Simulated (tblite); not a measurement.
# C₂H₉FSi₂: geometry relaxation (part 4 of 4)

The same run, continued: C₂H₉FSi₂, SMILES FCC[SiH2][SiH3]; GFN2-xTB geometry optimisation, gas phase (tblite 0.8.0). 

Geometry of the input (Å):
```
F  -0.8860  1.8357  -0.2877
C  -1.7410  0.7774  -0.2340
C  -1.0039  -0.4634  -0.7341
Si 0.3563  -1.0903  0.3481
Si 2.1099  0.3921  0.4603
H  -2.6050  1.0013  -0.8581
H  -2.0772  0.6688  0.8063
H  -1.7399  -1.2602  -0.8579
H  -0.5948  -0.2481  -1.7283
H  0.8271  -2.3996  -0.1867
H  -0.1926  -1.3714  1.7131
H  3.2479  -0.2154  1.1939
H  2.5740  0.7338  -0.9084
H  1.7245  1.6387  1.1616
```

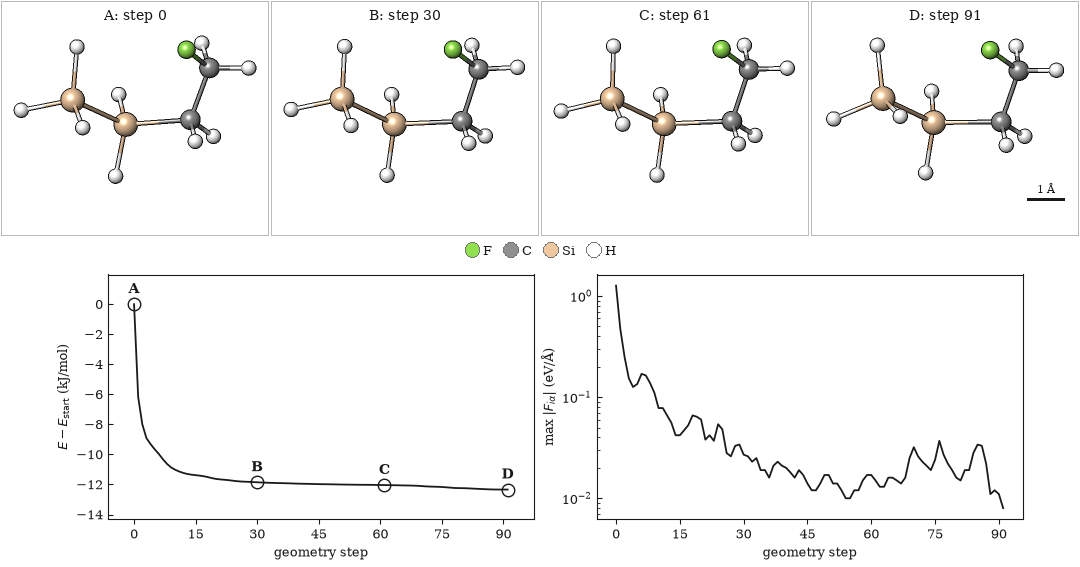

*Frames of the relaxation (ball-and-stick view, seen at a tilt) above the curves, on which the letters mark them (steps are counted from 0).*

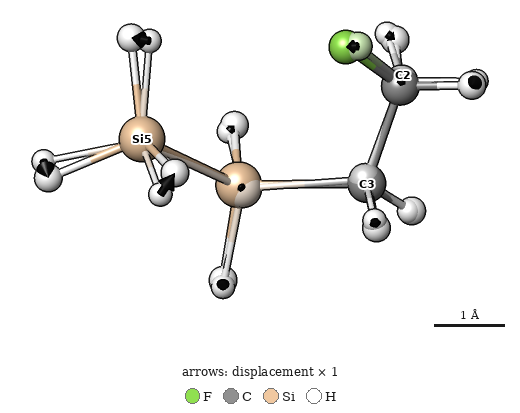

*Start (faint) and end (solid) with the displacements as black arrows, at true length (ball-and-stick view, seen at a tilt). The two geometries are laid on each other by the best rigid fit.*

H13 moves most after the best rigid fit: 0.38 Å. Largest moves by element: H 0.38 Å, F 0.19 Å, Si 0.09 Å, C 0.08 Å. Among the contacts that change: C3–Si4 1.848 → 1.917 Å, Si4–H11 1.498 → 1.472 Å, Si4–H10 1.491 → 1.471 Å, Si5–H14 1.481 → 1.463 Å. Among the angles that change: Si5–Si4–H10 110.1° → 114.9°, C3–Si4–H10 108.7° → 104.4°, C2–C3–Si4 116.0° → 112.1°. Over 91 geometry steps the energy falls by 12.3 kJ/mol. Largest force component: 1.3 eV/Å at the start, 0.008 eV/Å at the end. (Atoms are counted from 1 in the order of the input.)

## Results in brief

- outcome: converged
- total energy: −463.8054 eV
- peak memory: 0.18 GiB

Cost: the GFN2-xTB geometry optimisation behind this (14 atoms in its input) took 0.49 s of wall time on one thread of Arm Neoverse V1. The host was shared with other jobs, which can slow a run.
